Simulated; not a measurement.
Run report: SnNH₄F, geometry relaxation

- system: SnNH₄F, SMILES [NH2][SnH2][F]
- method: HF/STO-3G, RHF

The geometry comes from this level: PBE0-D4/def2-TZVP.

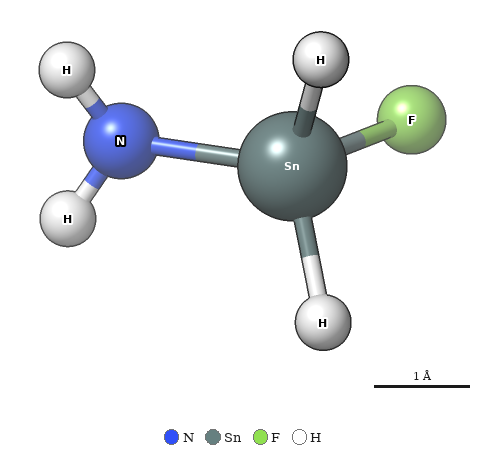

*The starting structure (ball-and-stick view, seen at a tilt). Sticks mark near contacts.*

Bond lengths as drawn: F–Sn 1.93 Å, H–N 1.01 Å, H–Sn 1.70 Å and N–Sn 1.99 Å.

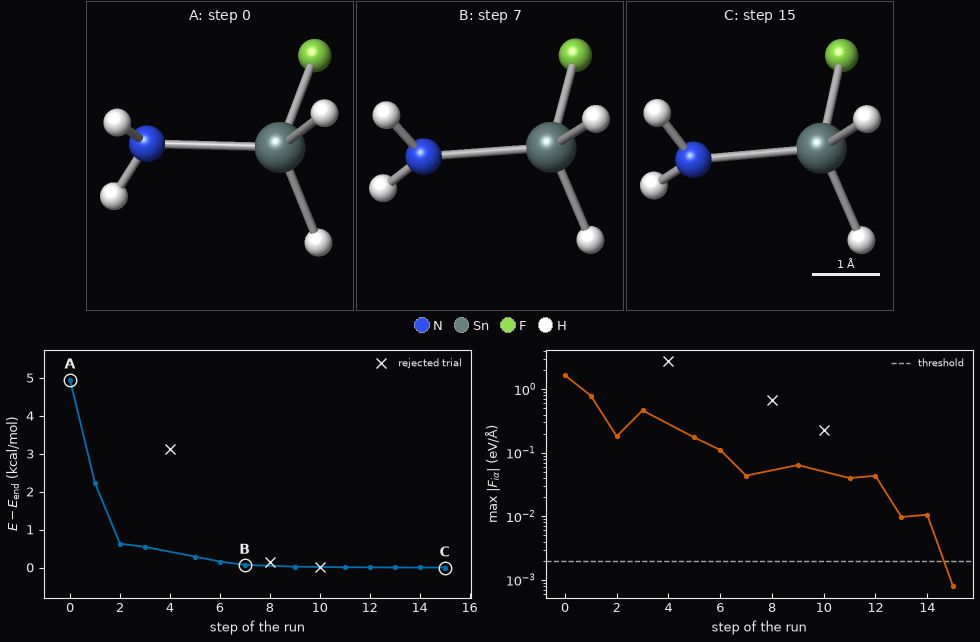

*Frames of the relaxation (ball-and-stick view, seen at a tilt) above the curves, on which the letters mark them (the first geometry is step 0 here and step 1 in the log).*

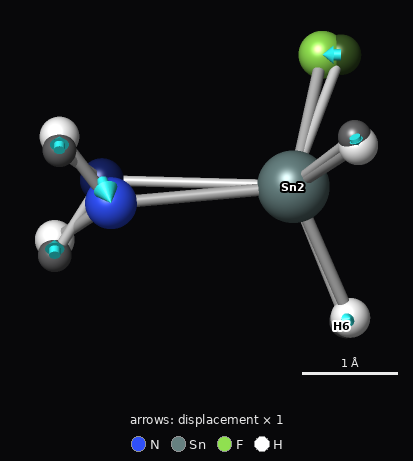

*Start (faint) and end (solid) with the displacements as teal arrows, at true length (ball-and-stick view, seen at a tilt). The two geometries are laid on each other by the best rigid fit.*

The energy falls by 4.96 kcal/mol in 15 geometry steps. Largest force component: 1.7 eV/Å at the start, 0.00079 eV/Å at the end. The line search rejected the trial steps at points 4, 8, 10 (counted from 0) and went back. N1 moves most after the best rigid fit: 0.33 Å. Largest moves by element: N 0.33 Å, H 0.21 Å, F 0.20 Å, Sn 0.03 Å. Distances before and after: Sn2–H6 1.699 → 1.632 Å, N1–Sn2 1.995 → 1.941 Å, Sn2–F3 1.926 → 1.892 Å, N1–H4 1.008 → 1.016 Å. Among the angles that change: H6–Sn2–H7 119.0° → 114.0°, F3–Sn2–H6 103.8° → 107.9°, Sn2–N1–H4 117.7° → 121.7°. (Atoms are counted from 1 in the order of the input.)

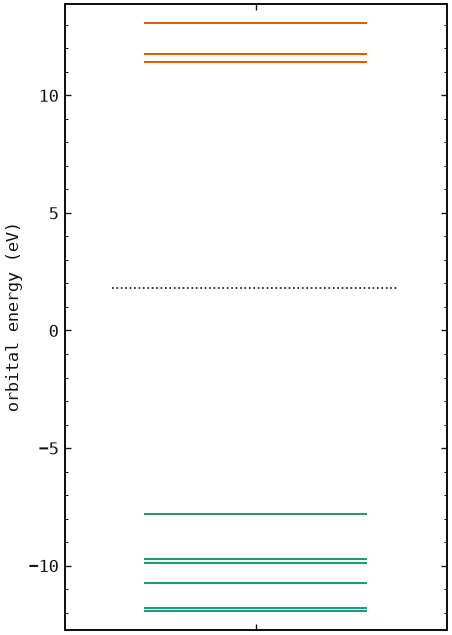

*Orbital energies near the frontier; the dotted line parts filled from empty levels, and levels within 0.02 eV of each other stand side by side.*

Highest filled −7.81 eV, lowest empty 11.41 eV, 19.22 eV apart.

The input and output of the run follow.

**The input**
```yaml
crystal:
  periodic: [false, false, false]
  atoms:
    - {symbol: "N", position_ang: [-0.824600, 0.088300, -0.943000]}
    - {symbol: Sn, position_ang: [0.497700, -0.065100, 0.542900]}
    - {symbol: F, position_ang: [0.233900, -1.827500, 1.272400]}
    - {symbol: H, position_ang: [-1.584200, 0.741400, -0.829600]}
    - {symbol: H, position_ang: [-0.469500, 0.125500, -1.885700]}
    - {symbol: H, position_ang: [0.113100, 0.971100, 1.833800]}
    - {symbol: H, position_ang: [2.094900, -0.101800, -0.036600]}
basis:
  gaussian:
    orbitals: STO-3G
relax:
  f_tol: 0.002
output: {orbitals: {seedname: orbitals}}
hamiltonian:
  xc: hf
```

Run as:
```bash
dft run molecule.yaml --threads 1 --pin off --max-ram 3480MiB --events-out events.jsonl --progress --plain --runs-dir runs
```

**Log**
```
The last accepted step is kept in runs//last_step.txt (removed where the run ends without a failure and the disk answers)
Functional definition: HF
  name "HF"
  exchange = exact_x
  correlation = 0
597 factors; integrals over basis functions are off by at most 1.1e-5 eV
mean field evaluation 1: about -166461.0041 eV, gradient 2.0e1 eV
mean field evaluation 2: about -166461.0411 eV, gradient 2.0e1 eV
mean field evaluation 4: about -166463.1410 eV, gradient 1.4e0 eV
mean field evaluation 8: about -166463.1541 eV, gradient 9.8e-4 eV
mean field -166463.15406368 eV, -6117.4080790619 hartree, gradient 2.0e-5 eV, S^2 0.000000; 0 other end points of the search recorded, 0 dependent functions left out
the calculation of the forces begins
reference -166463.15406368 eV, -6117.4080790619 hartree; 35, 35 occupied and 6, 6 virtual orbitals, 597 factors
relax step   1: F+E_penalty+E_count = -166463.15406368 eV  Δ(F+E_penalty+E_count) = +0.000e0 eV  max|allowed force component| = 1.659e0 eV/Å  Δτ_max = 0.0000 Å  (24 SCF iters, accepted)
these checks for a lower state are left out or cut short: starts, cluster_reference, orbital_swaps, neighbouring_geometries, increment
597 factors; integrals over basis functions are off by at most 1.6e-5 eV
mean field evaluation 16: about -166463.2723 eV, gradient 3.9e-4 eV
mean field -166463.27229742 eV, -6117.4124240716 hartree, gradient 7.3e-6 eV, S^2 0.000000; 0 other end points of the search recorded, 0 dependent functions left out
[... from here on the field's lines of each further geometry are left out, up to the last ...]
relax step   2: F+E_penalty+E_count = -166463.27229742 eV  Δ(F+E_penalty+E_count) = -1.182e-1 eV  max|allowed force component| = 7.940e-1 eV/Å  Δτ_max = 0.1967 Å  (31 SCF iters, accepted)
relax step   3: F+E_penalty+E_count = -166463.34165667 eV  Δ(F+E_penalty+E_count) = -6.936e-2 eV  max|allowed force component| = 1.817e-1 eV/Å  Δτ_max = 0.0776 Å  (24 SCF iters, accepted)
relax step   4: F+E_penalty+E_count = -166463.34535331 eV  Δ(F+E_penalty+E_count) = -3.697e-3 eV  max|allowed force component| = 4.651e-1 eV/Å  Δτ_max = 0.0411 Å  (22 SCF iters, accepted)
relax step   5: F+E_penalty+E_count = -166463.23357111 eV  Δ(F+E_penalty+E_count) = +1.118e-1 eV  max|allowed force component| = 2.807e0 eV/Å  Δτ_max = 0.1990 Å  (27 SCF iters, rejected (line search))
relax step   6: F+E_penalty+E_count = -166463.35642193 eV  Δ(F+E_penalty+E_count) = -1.107e-2 eV  max|allowed force component| = 1.743e-1 eV/Å  Δτ_max = 0.0995 Å  (28 SCF iters, accepted)
relax step   7: F+E_penalty+E_count = -166463.36208436 eV  Δ(F+E_penalty+E_count) = -5.662e-3 eV  max|allowed force component| = 1.111e-1 eV/Å  Δτ_max = 0.0627 Å  (22 SCF iters, accepted)
relax step   8: F+E_penalty+E_count = -166463.36595663 eV  Δ(F+E_penalty+E_count) = -3.872e-3 eV  max|allowed force component| = 4.377e-2 eV/Å  Δτ_max = 0.0595 Å  (22 SCF iters, accepted)
relax step   9: F+E_penalty+E_count = -166463.36207575 eV  Δ(F+E_penalty+E_count) = +3.881e-3 eV  max|allowed force component| = 6.784e-1 eV/Å  Δτ_max = 0.0693 Å  (31 SCF iters, rejected (line search))
relax step  10: F+E_penalty+E_count = -166463.36799835 eV  Δ(F+E_penalty+E_count) = -2.042e-3 eV  max|allowed force component| = 6.417e-2 eV/Å  Δτ_max = 0.0336 Å  (23 SCF iters, accepted)
relax step  11: F+E_penalty+E_count = -166463.36795007 eV  Δ(F+E_penalty+E_count) = +4.828e-5 eV  max|allowed force component| = 2.304e-1 eV/Å  Δτ_max = 0.0275 Å  (23 SCF iters, rejected (line search))
relax step  12: F+E_penalty+E_count = -166463.36862996 eV  Δ(F+E_penalty+E_count) = -6.316e-4 eV  max|allowed force component| = 4.005e-2 eV/Å  Δτ_max = 0.0138 Å  (23 SCF iters, accepted)
relax step  13: F+E_penalty+E_count = -166463.36874419 eV  Δ(F+E_penalty+E_count) = -1.142e-4 eV  max|allowed force component| = 4.350e-2 eV/Å  Δτ_max = 0.0268 Å  (22 SCF iters, accepted)
relax step  14: F+E_penalty+E_count = -166463.36891069 eV  Δ(F+E_penalty+E_count) = -1.665e-4 eV  max|allowed force component| = 9.769e-3 eV/Å  Δτ_max = 0.0165 Å  (23 SCF iters, accepted)
relax step  15: F+E_penalty+E_count = -166463.36892881 eV  Δ(F+E_penalty+E_count) = -1.812e-5 eV  max|allowed force component| = 1.060e-2 eV/Å  Δτ_max = 0.0109 Å  (24 SCF iters, accepted)
the calculation of the forces begins
reference -166463.36894372 eV, -6117.4159757578 hartree; 35, 35 occupied and 6, 6 virtual orbitals, 597 factors
relax step  16: F+E_penalty+E_count = -166463.36894372 eV  Δ(F+E_penalty+E_count) = -1.491e-5 eV  max|allowed force component| = 7.923e-4 eV/Å  Δτ_max = 0.0014 Å  (24 SCF iters, accepted)
597 factors; integrals over basis functions are off by at most 1.6e-5 eV
mean field evaluation 128: about -166461.4618 eV, gradient 1.9e1 eV
mean field -166463.36894372 eV, -6117.4159757578 hartree, gradient 2.2e-5 eV, S^2 0.000000; 1 other end points of the search recorded, 0 dependent functions left out
the calculation of the forces begins
reference -166463.36894372 eV, -6117.4159757578 hartree; 35, 35 occupied and 6, 6 virtual orbitals, 597 factors
Total energy: -166463.36894372 eV, -6117.4159757578 hartree
Atom 0 at    -0.654788     0.377891    -0.931452 Å, force     0.000495     0.000120     0.000611 eV/Å
Atom 1 at     0.516558    -0.051803     0.555109 Å, force    -0.000040    -0.000250     0.000747 eV/Å
Atom 2 at     0.101555    -1.808157     1.124788 Å, force     0.000116     0.000407    -0.000260 eV/Å
Atom 3 at    -1.647626     0.547390    -0.796641 Å, force     0.000072    -0.000178    -0.000027 eV/Å
Atom 4 at    -0.539052    -0.054383    -1.843787 Å, force    -0.000516    -0.000029    -0.000792 eV/Å
Atom 5 at     0.216921     0.962733     1.797586 Å, force    -0.000251     0.000105    -0.000126 eV/Å
Atom 6 at     2.067731    -0.041771     0.048597 Å, force     0.000124    -0.000174    -0.000153 eV/Å
Dipole moment:     0.039037     0.124619    -0.030257 e Å
```

**Trajectory as extended XYZ (Å, eV, eV/Å), 16 frames, from step=1 to step=16**
```
7
Properties=species:S:1:pos:R:3:forces:R:3 step=1 energy=-166463.15406
N    -0.8246    0.0883   -0.9430    1.2141  -0.6303   1.6593
Sn    0.4977   -0.0651    0.5429   -0.0625  -0.7384   0.3583
F     0.2339   -1.8275    1.2724    0.0626   0.8035  -0.3923
H    -1.5842    0.7414   -0.8296   -0.4334   0.4475  -0.3125
H    -0.4695    0.1255   -1.8857   -0.0808   0.2549  -0.6494
H     0.1131    0.9711    1.8338    0.4486  -0.5014  -1.0844
H     2.0949   -0.1018   -0.0366   -1.1487   0.3643   0.4210
7
Properties=species:S:1:pos:R:3:forces:R:3 step=2 energy=-166463.27230
N    -0.7891    0.0840   -0.9032    0.0413  -0.0959   0.0984
Sn    0.4758   -0.1504    0.5688   -0.4708  -0.0366  -0.4787
F     0.1933   -1.8866    1.2640    0.0319   0.0689  -0.0061
H    -1.5587    0.7447   -0.8112    0.0457  -0.0635  -0.1025
H    -0.4494    0.1320   -1.8621   -0.1158   0.0259   0.0501
H     0.2236    0.9755    1.6717   -0.3264   0.3545   0.7486
H     1.9657    0.0326    0.0262    0.7940  -0.2533  -0.3099
7
Properties=species:S:1:pos:R:3:forces:R:3 step=3 energy=-166463.34166
N    -0.7903    0.0863   -0.9058    0.1710  -0.0003   0.1817
Sn    0.4874   -0.1139    0.5601   -0.1430   0.0025  -0.1532
F     0.2005   -1.8509    1.2511    0.0171   0.0340  -0.0015
H    -1.5692    0.7349   -0.8200   -0.0179  -0.0176  -0.0688
H    -0.4626    0.1242   -1.8681   -0.0690   0.0112  -0.0201
H     0.1797    0.9726    1.7355   -0.0231   0.0092   0.0725
H     2.0158   -0.0213    0.0014    0.0648  -0.0389  -0.0107
7
Properties=species:S:1:pos:R:3:forces:R:3 step=4 energy=-166463.34535
N    -0.7700    0.1220   -0.9052    0.3528  -0.1735   0.4651
Sn    0.4925   -0.1083    0.5623   -0.1975   0.0856  -0.2573
F     0.1918   -1.8476    1.2400    0.0089   0.0212  -0.0027
H    -1.5859    0.7140   -0.8280   -0.2113   0.1341  -0.0028
H    -0.4814    0.1047   -1.8739    0.0436  -0.0070  -0.2404
H     0.1877    0.9713    1.7477   -0.0212  -0.0176   0.0409
H     2.0265   -0.0242    0.0113    0.0247  -0.0428  -0.0027
7
Properties=species:S:1:pos:R:3:forces:R:3 step=5 energy=-166463.23357 accepted=F
N    -0.6649    0.2904   -0.8921   -2.5190   0.2813  -2.8075
Sn    0.5147   -0.0733    0.5653    0.3146   0.0664   0.2985
F     0.1466   -1.8236    1.1788   -0.0098  -0.0058  -0.0065
H    -1.6675    0.6138   -0.8536    1.9801  -0.5272   0.5998
H    -0.5599    0.0049   -1.9011    0.4313   0.3214   2.0482
H     0.2158    0.9638    1.8066    0.0214  -0.1333  -0.1795
H     2.0765   -0.0441    0.0503   -0.2187  -0.0028   0.0470
7
Properties=species:S:1:pos:R:3:forces:R:3 step=6 energy=-166463.35642
N    -0.7165    0.2055   -0.8975   -0.1165   0.1132  -0.1743
Sn    0.5037   -0.0840    0.5599   -0.0396  -0.0004  -0.0382
F     0.1624   -1.8305    1.1999    0.0107   0.0053   0.0096
H    -1.6217    0.6577   -0.8324    0.0607  -0.0406   0.1266
H    -0.5150    0.0520   -1.8791    0.0963  -0.0606   0.0815
H     0.2006    0.9663    1.7736   -0.0074  -0.0086  -0.0008
H     2.0479   -0.0352    0.0298   -0.0042  -0.0084  -0.0044
7
Properties=species:S:1:pos:R:3:forces:R:3 step=7 energy=-166463.36208
N    -0.6901    0.2622   -0.9026   -0.0884   0.0703  -0.1111
Sn    0.5058   -0.0766    0.5586    0.0470   0.0539   0.0085
F     0.1424   -1.8254    1.1757    0.0029  -0.0404   0.0274
H    -1.6322    0.6248   -0.8194    0.0230  -0.0253   0.0259
H    -0.5210    0.0148   -1.8699    0.0147  -0.0220   0.0216
H     0.2052    0.9662    1.7780   -0.0122  -0.0108   0.0251
H     2.0512   -0.0341    0.0336    0.0130  -0.0259   0.0026
7
Properties=species:S:1:pos:R:3:forces:R:3 step=8 energy=-166463.36596
N    -0.6734    0.3175   -0.9166   -0.0085   0.0117  -0.0176
Sn    0.5077   -0.0686    0.5554    0.0438   0.0338   0.0266
F     0.1378   -1.8192    1.1686   -0.0281  -0.0162  -0.0203
H    -1.6426    0.5964   -0.8129    0.0149  -0.0255  -0.0100
H    -0.5294   -0.0104   -1.8651   -0.0206  -0.0057   0.0232
H     0.2051    0.9601    1.7866   -0.0008   0.0012  -0.0007
H     2.0562   -0.0438    0.0382   -0.0006   0.0008  -0.0012
7
Properties=species:S:1:pos:R:3:forces:R:3 step=9 energy=-166463.36208 accepted=F
N    -0.6474    0.3810   -0.9257   -0.6784  -0.0924  -0.6173
Sn    0.5194   -0.0493    0.5565    0.0620  -0.1008   0.1265
F     0.0994   -1.8080    1.1224    0.0219   0.0552  -0.0084
H    -1.6523    0.5454   -0.7965    0.5485  -0.0607   0.0176
H    -0.5403   -0.0573   -1.8470    0.0367   0.2030   0.4730
H     0.2123    0.9643    1.7997    0.0276  -0.0155  -0.0182
H     2.0702   -0.0443    0.0447   -0.0184   0.0112   0.0268
7
Properties=species:S:1:pos:R:3:forces:R:3 step=10 energy=-166463.36800
N    -0.6630    0.3485   -0.9235   -0.0329   0.0072  -0.0419
Sn    0.5146   -0.0594    0.5574   -0.0365   0.0004  -0.0378
F     0.1161   -1.8148    1.1433    0.0035   0.0229  -0.0098
H    -1.6474    0.5700   -0.8073    0.0547  -0.0174   0.0307
H    -0.5381   -0.0345   -1.8560    0.0227   0.0015   0.0642
H     0.2142    0.9629    1.7944   -0.0023  -0.0092  -0.0066
H     2.0650   -0.0408    0.0460   -0.0092  -0.0053   0.0013
7
Properties=species:S:1:pos:R:3:forces:R:3 step=11 energy=-166463.36795 accepted=F
N    -0.6522    0.3737   -0.9265   -0.2277   0.0012  -0.2304
Sn    0.5160   -0.0502    0.5533    0.0860  -0.0779   0.1375
F     0.1039   -1.8072    1.1259    0.0036   0.0179  -0.0056
H    -1.6460    0.5500   -0.7968    0.0971   0.0015   0.0179
H    -0.5387   -0.0522   -1.8435    0.0256   0.0367   0.0771
H     0.2116    0.9623    1.7967    0.0146   0.0061  -0.0041
H     2.0668   -0.0445    0.0451    0.0007   0.0146   0.0075
7
Properties=species:S:1:pos:R:3:forces:R:3 step=12 energy=-166463.36863
N    -0.6594    0.3613   -0.9270   -0.0072   0.0039  -0.0103
Sn    0.5156   -0.0562    0.5566   -0.0272   0.0014  -0.0294
F     0.1097   -1.8120    1.1355    0.0024   0.0126  -0.0048
H    -1.6478    0.5601   -0.8019    0.0355  -0.0151   0.0043
H    -0.5377   -0.0430   -1.8511   -0.0004   0.0050   0.0400
H     0.2150    0.9630    1.7955   -0.0002  -0.0047  -0.0017
H     2.0659   -0.0414    0.0466   -0.0029  -0.0031   0.0019
7
Properties=species:S:1:pos:R:3:forces:R:3 step=13 energy=-166463.36874
N    -0.6591    0.3709   -0.9279   -0.0058  -0.0028  -0.0073
Sn    0.5151   -0.0538    0.5565   -0.0068   0.0024  -0.0259
F     0.1010   -1.8077    1.1348   -0.0035   0.0077   0.0001
H    -1.6538    0.5342   -0.7982    0.0290  -0.0078  -0.0077
H    -0.5295   -0.0311   -1.8525   -0.0062   0.0065   0.0435
H     0.2226    0.9671    1.7959   -0.0051  -0.0080  -0.0007
H     2.0650   -0.0477    0.0456   -0.0017   0.0019  -0.0021
7
Properties=species:S:1:pos:R:3:forces:R:3 step=14 energy=-166463.36891
N    -0.6562    0.3760   -0.9296    0.0075   0.0064   0.0020
Sn    0.5170   -0.0517    0.5555   -0.0098  -0.0016  -0.0049
F     0.0980   -1.8066    1.1266    0.0053  -0.0001   0.0037
H    -1.6501    0.5388   -0.7961   -0.0017   0.0001  -0.0015
H    -0.5343   -0.0455   -1.8460   -0.0025  -0.0024  -0.0012
H     0.2195    0.9647    1.7971    0.0017  -0.0019   0.0006
H     2.0674   -0.0438    0.0467   -0.0007  -0.0005   0.0013
7
Properties=species:S:1:pos:R:3:forces:R:3 step=15 energy=-166463.36893
N    -0.6548    0.3784   -0.9319   -0.0006  -0.0045  -0.0068
Sn    0.5158   -0.0518    0.5549    0.0106  -0.0018   0.0099
F     0.1026   -1.8082    1.1258   -0.0033   0.0001  -0.0038
H    -1.6475    0.5482   -0.7977   -0.0067   0.0023   0.0037
H    -0.5393   -0.0550   -1.8438    0.0020   0.0014   0.0012
H     0.2175    0.9618    1.7984   -0.0039   0.0028  -0.0019
H     2.0670   -0.0415    0.0486    0.0019  -0.0003  -0.0023
7
Properties=species:S:1:pos:R:3:forces:R:3 step=16 energy=-166463.36894
N    -0.6548    0.3779   -0.9315    0.0005   0.0001   0.0006
Sn    0.5166   -0.0518    0.5551    0.0000  -0.0003   0.0007
F     0.1016   -1.8082    1.1248    0.0001   0.0004  -0.0003
H    -1.6476    0.5474   -0.7966    0.0001  -0.0002   0.0000
H    -0.5391   -0.0544   -1.8438   -0.0005   0.0000  -0.0008
H     0.2169    0.9627    1.7976   -0.0003   0.0001  -0.0001
H     2.0677   -0.0418    0.0486    0.0001  -0.0002  -0.0002
```

**Results in brief**

| quantity | value |
| --- | --- |
| outcome | converged |
| total energy | −6117.415976 hartree |
| basis functions | 41 |
| largest force | 0.001 eV/Å |
| SCF solution under orbital rotations | stable |
| HOMO | −7.81 eV |
| LUMO | 11.41 eV |
| dipole moment | 0.64 D |
| hardware | 1 thread of Arm Neoverse V1, 24 GiB of memory available, shared host |
| wall time | 22 s |
| peak memory | 0.11 GiB |
